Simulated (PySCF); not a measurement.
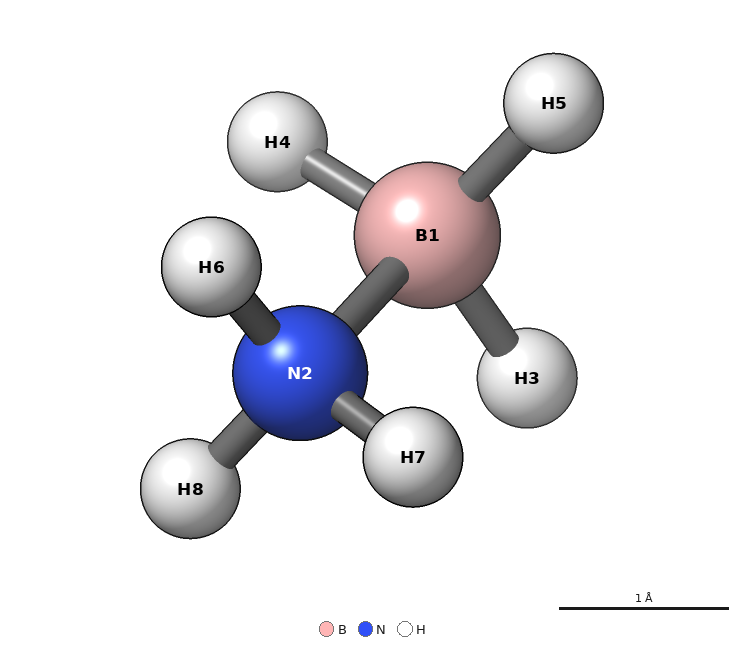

Orthographic view with a scale bar. The computed structure is the end point of a PBE0-D3(BJ)/def2-SVP optimisation. No frequency run is at hand to confirm it as a minimum.

Reconstruct the coordinates (Å) as seen: x to the right, y up, z towards the viewer, origin at the mean of the atomic positions.

```xyz
8
BH6N
B    0.39   0.42  -0.61
N   -0.37  -0.40   0.59
H    0.98  -0.43  -1.26
H   -0.51   0.97  -1.24
H    1.14   1.20  -0.04
H   -0.90   0.23   1.19
H    0.30  -0.90   1.17
H   -1.02  -1.09   0.21
```

The PBE0-D3(BJ)/def2-SVP geometry optimisation behind this (8 atoms in its input) took 3.8 s on one thread of Arm Neoverse V1, with a peak memory of 0.28 GiB. The host was shared, so the time is rough.
